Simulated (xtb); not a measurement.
**Geometry relaxation of C2H3GeO (part 1 of 3)**

C2H3GeO, multiplicity 2, computed with GFN2-xTB (xtb 6.7.1).

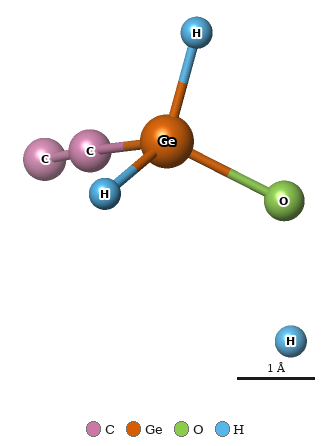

*The starting structure (ball-and-stick view, seen at a tilt). Sticks mark near contacts.*

Bond lengths as drawn: C–C 1.20 Å, C–Ge 1.93 Å, Ge–H 1.50 to 1.51 Å and Ge–O 1.73 Å.

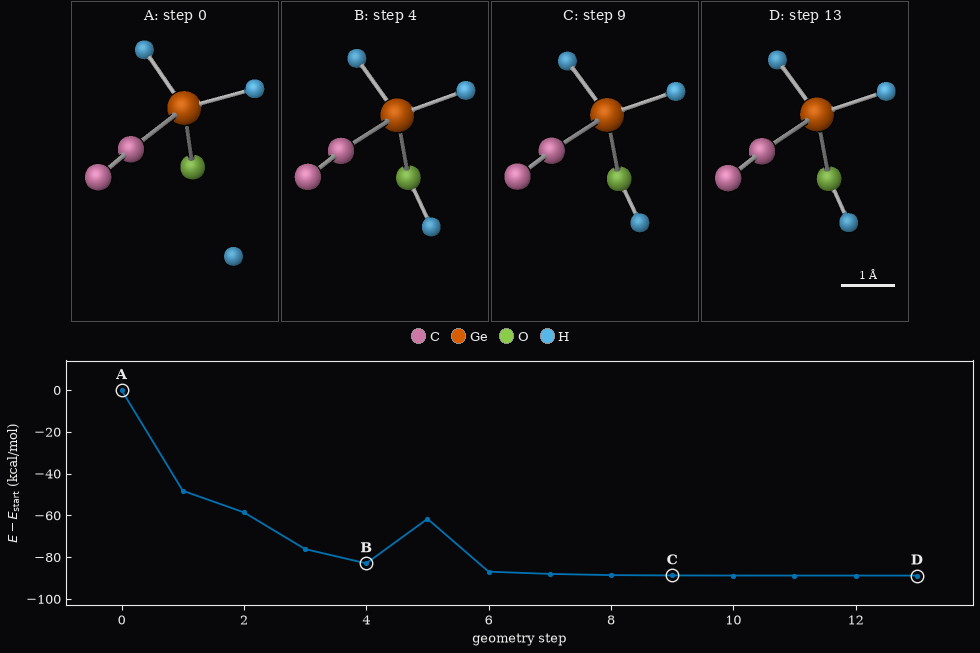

*Frames of the relaxation (ball-and-stick view, seen at a tilt) above the curves, on which the letters mark them (steps are counted from 0).*

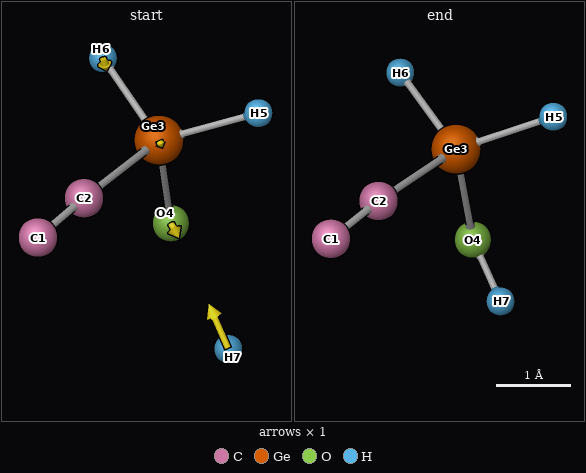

*Before (left) and after (right) the relaxation, at one scale (ball-and-stick view, seen at a tilt). The yellow arrows give the displacements, at true length.*

After 13 geometry steps the energy has fallen by 88.8 kcal/mol. The atom that moves furthest after the best rigid fit is H7 (0.71 Å). Largest moves by element: H 0.71 Å, O 0.27 Å, Ge 0.14 Å, C 0.04 Å. Distances before and after: O4–H7 1.910 → 0.955 Å. New bonds form: O4–H7 (1.91 → 0.95 Å). (Atoms are counted from 1 in the order of the input.)

The input that produced these results follows, with the program's output.

The input (mol.coord)
```
$coord
      0.161775674077     -3.303692910390      3.882296814132  c
      0.181863462782     -1.190279904392      3.068486258562  c
      0.144616960865      2.158825014499      1.636206136924  ge
     -1.930793652766      2.249078334211     -0.881853924139  o
      2.802875803115      2.754428894458      0.770938338981  h
     -1.001218474801      4.006939369860      3.442973284679  h
     -1.508965207775     -0.014078459628     -3.662723866533  h
$end
```

Launched with:
```bash
xtb mol.coord --gfn 2 -u 1 -o normal > mol.out
```

Log
```
* xtb version 6.7.1
   ID    Z sym.   atoms
    1    6 c      1, 2
    2   32 ge     3
    3    8 o      4
    4    1 h      5-7

           -------------------------------------------------
          |                Calculation Setup                |
           -------------------------------------------------

          program call               : xtb mol.coord --gfn 2 -u 1 -o normal
          coordinate file            : mol.coord
          omp threads                :                     1

molecular fragmentation (1/2 indicates fragments):
1111112
# atoms in fragment 1/2:     6     1
 fragment masses (1/2) :      114.66        1.01
CMA distance (Bohr)    :   5.665
constraining FC (au)   :  0.0500

           -------------------------------------------------
          |                 G F N 2 - x T B                 |
           -------------------------------------------------

      * Hamiltonian:
        H0-scaling (s, p, d)           1.850000    2.230000    2.230000
        zeta-weighting                 0.500000
      * Dispersion:
        s8                             2.700000
        a1                             0.520000
        a2                             5.000000
        s9                             5.000000
      * Repulsion:
        kExp                           1.500000    1.000000
        rExp                           1.000000
      * Coulomb:
        alpha                          2.000000
        third order                    shell-resolved
        anisotropic                    true
        a3                             3.000000
        a5                             4.000000
        cn-shift                       1.200000
        cn-exp                         4.000000
        max-rad                        5.000000

          ...................................................
          :                      SETUP                      :
          :.................................................:
          :  # basis functions                  25          :
          :  # atomic orbitals                  24          :
          :  # shells                           12          :
          :  # electrons                        21          :
          :  max. iterations                   250          :
          :  Hamiltonian                  GFN2-xTB          :
          :  restarted?                      false          :
          :  GBSA solvation                  false          :
          :  PC potential                    false          :
          :  electronic temp.          300.0000000     K    :
          :  accuracy                    1.0000000          :
          :  -> integral cutoff          0.2500000E+02      :
          :  -> integral neglect         0.1000000E-07      :
          :  -> SCF convergence          0.1000000E-05 Eh   :
          :  -> wf. convergence          0.1000000E-03 e    :
          :  Broyden damping             0.4000000          :
          :  net charge                          0          :
          :  unpaired electrons                  1          :
          ...................................................

 iter      E             dE          RMSdq      gap      omega  full diag
   1    -11.1007630 -0.111008E+02  0.105E+01    0.75       0.0  T
   2    -10.3803694  0.720394E+00  0.115E+01    0.28       1.0  T
   3    -11.5027062 -0.112234E+01  0.523E+00    0.29       1.0  T
   4    -11.5613855 -0.586794E-01  0.433E+00    0.60       1.0  T
   5    -11.3860858  0.175300E+00  0.562E+00    0.57       1.0  T
   6    -11.5361676 -0.150082E+00  0.422E+00    1.04       1.0  T
   7    -11.5662961 -0.301284E-01  0.251E+00    1.05       1.0  T
   8    -11.6198040 -0.535080E-01  0.114E+00    0.59       1.0  T
   9    -11.6257698 -0.596580E-02  0.690E-01    0.41       1.0  T
  10    -11.6261578 -0.387932E-03  0.635E-01    0.39       1.0  T
  11    -11.6266828 -0.524983E-03  0.558E-01    0.36       1.0  T
  12    -11.6248053  0.187745E-02  0.572E-01    0.19       1.0  T
  13    -11.6252986 -0.493266E-03  0.532E-01    0.19       1.0  T
  14    -11.6271832 -0.188460E-02  0.342E-01    0.21       1.0  T
  15    -11.6283630 -0.117979E-02  0.342E-02    0.24       1.1  T
  16    -11.6283536  0.933528E-05  0.450E-02    0.24       1.0  T
  17    -11.6283687 -0.150392E-04  0.254E-02    0.24       1.5  T
  18    -11.6283751 -0.644752E-05  0.211E-03    0.25      17.9  T
  19    -11.6283751  0.202031E-08  0.203E-03    0.25      18.7  T
  20    -11.6283751 -0.254901E-08  0.106E-03    0.25      35.6  T
  21    -11.6283751 -0.111611E-07  0.115E-04    0.25     328.9  T
  22    -11.6283751 -0.789626E-10  0.834E-05    0.25     453.4  T

   *** convergence criteria satisfied after 22 iterations ***

         #    Occupation            Energy/Eh            Energy/eV
      -------------------------------------------------------------
         1        2.0000           -0.6727640             -18.3068
       ...           ...                  ...                  ...
         5        2.0000           -0.4830865             -13.1455
         6        2.0000           -0.4731708             -12.8756
         7        2.0000           -0.4584382             -12.4747
         8        2.0000           -0.4426755             -12.0458
         9        2.0000           -0.4315381             -11.7427
        10        2.0000           -0.4285723             -11.6620
        11        0.9918           -0.3834359             -10.4338 (HOMO)
        12        0.0082           -0.3743246             -10.1859 (LUMO)
        13                         -0.1981275              -5.3913
        14                         -0.1935552              -5.2669
        15                         -0.1109408              -3.0189
        16                         -0.0791427              -2.1536
       ...                                ...                  ...
        24                          1.1187963              30.4440
      -------------------------------------------------------------
                  HL-Gap            0.0091114 Eh            0.2479 eV
             Fermi-level           -0.3924320 Eh          -10.6786 eV

 SCC (total)                   0 d,  0 h,  0 min,  0.004 sec
 SCC setup                      ...        0 min,  0.000 sec (  1.800%)
 Dispersion                     ...        0 min,  0.000 sec (  0.723%)
 classical contributions        ...        0 min,  0.000 sec (  0.299%)
 integral evaluation            ...        0 min,  0.000 sec (  9.939%)
 iterations                     ...        0 min,  0.003 sec ( 68.053%)
 molecular gradient             ...        0 min,  0.001 sec ( 17.120%)
 printout                       ...        0 min,  0.000 sec (  1.680%)

         :::::::::::::::::::::::::::::::::::::::::::::::::::::
         ::                     SUMMARY                     ::
         :::::::::::::::::::::::::::::::::::::::::::::::::::::
         :: total energy             -11.489315453612 Eh    ::
         :: gradient norm              0.075375739142 Eh/a0 ::
         :: HOMO-LUMO gap              0.247932898369 eV    ::
         ::.................................................::
         :: SCC energy               -11.628371130344 Eh    ::
         :: -> isotropic ES            0.017375444744 Eh    ::
         :: -> anisotropic ES          0.005964057579 Eh    ::
         :: -> anisotropic XC          0.002867997915 Eh    ::
         :: -> dispersion             -0.003532481535 Eh    ::
         :: repulsion energy           0.139055676732 Eh    ::
         :: add. restraining           0.000000000000 Eh    ::
         :: total charge               0.000000000002 e     ::
         :::::::::::::::::::::::::::::::::::::::::::::::::::::

      -----------------------------------------------------------
     |                   =====================                   |
     |                        A N C O P T                        |
     |                   =====================                   |
     |               Approximate Normal Coordinate               |
     |                Rational Function Optimizer                |
      -----------------------------------------------------------
      -----------------------------------------------------------
     |                   =====================                   |
     |                        A N C O P T                        |
     |                   =====================                   |
     |               Approximate Normal Coordinate               |
     |                Rational Function Optimizer                |
      -----------------------------------------------------------

          ...................................................
          :                      SETUP                      :
          :.................................................:
          :   optimization level            normal          :
          :   max. optcycles                   200          :
          :   ANC micro-cycles                  20          :
          :   degrees of freedom                15          :
          :.................................................:
          :   RF solver                   davidson          :
          :   write xtbopt.log                true          :
          :   linear?                        false          :
          :   energy convergence         0.5000000E-05 Eh   :
          :   grad. convergence          0.1000000E-02 Eh/α :
          :   maxmium RF displ.          1.0000000          :
          :   Hlow (freq-cutoff)         0.1000000E-01      :
          :   Hmax (freq-cutoff)         5.0000000          :
          :   S6 in model hess.         20.0000000          :
          ...................................................

generating ANC from exact Hessian ...
Using Lindh-Hessian (1995)
 Shifting diagonal of input Hessian by    1.0287178641343585E-002
 Lowest  eigenvalues of input Hessian
    0.000000    0.010000    0.000000    0.000000    0.000000    0.000000
    0.000000    0.010588    0.011508    0.022427    0.024336    0.027587
    0.032335    0.040887    0.053639    0.159777    0.213704    0.463932
 Highest eigenvalues
    0.159777    0.213704    0.463932    0.537010    1.107752    2.073627

........................................................................
.............................. CYCLE    1 ..............................
........................................................................

 iter      E             dE          RMSdq      gap      omega  full diag
   1    -11.6283751 -0.116284E+02  0.590E-05    0.25       0.0  T
   2    -11.6283751  0.579732E-09  0.215E-04    0.25     175.5  T
   3    -11.6283751 -0.607756E-09  0.263E-05    0.25    1435.2  T
     SCC iter.                  ...        0 min,  0.001 sec
     gradient                   ...        0 min,  0.001 sec
 * total energy  :   -11.4893155 Eh     change       -0.5556089E-10 Eh
   gradient norm :     0.0753732 Eh/α   predicted     0.0000000E+00 (-100.00%)
   displ. norm   :     0.7544642 α      lambda       -0.5358457E-01
   maximum displ.:     0.4953873 α      in ANC's #9, #6, #8, ...

........................................................................
.............................. CYCLE    2 ..............................
........................................................................

 iter      E             dE          RMSdq      gap      omega  full diag
   1    -11.7038165 -0.117038E+02  0.217E+00    3.42       0.0  T
   2    -11.7049840 -0.116753E-02  0.223E+00    2.82       1.0  T
   3    -11.7057459 -0.761837E-03  0.187E+00    2.82       1.0  T
   4    -11.6809298  0.248161E-01  0.179E+00    2.34       1.0  T
   5    -11.7057200 -0.247902E-01  0.163E-01    2.64       1.0  T
   6    -11.7058314 -0.111380E-03  0.877E-02    2.66       1.0  T
   7    -11.7058472 -0.158471E-04  0.233E-02    2.67       1.6  T
   8    -11.7058485 -0.129495E-05  0.720E-03    2.67       5.2  T
   9    -11.7058485 -0.131818E-07  0.185E-03    2.67      20.4  T
  10    -11.7058486 -0.101764E-07  0.668E-04    2.67      56.5  T
  11    -11.7058486 -0.882087E-09  0.201E-04    2.67     187.9  T
     SCC iter.                  ...        0 min,  0.001 sec
     gradient                   ...        0 min,  0.001 sec
 * total energy  :   -11.5660549 Eh     change       -0.7673944E-01 Eh
   gradient norm :     0.1317134 Eh/α   predicted    -0.4204285E-01 ( -45.21%)
   displ. norm   :     0.8488532 α      lambda       -0.1081950E+00
   maximum displ.:     0.5861894 α      in ANC's #9, #6, #5, ...
```

The xtb run behind this (7 atoms in its input) took 0.06 s on one thread of AMD EPYC 9R45 (Zen 5). The host was shared with other jobs, which can slow a run.
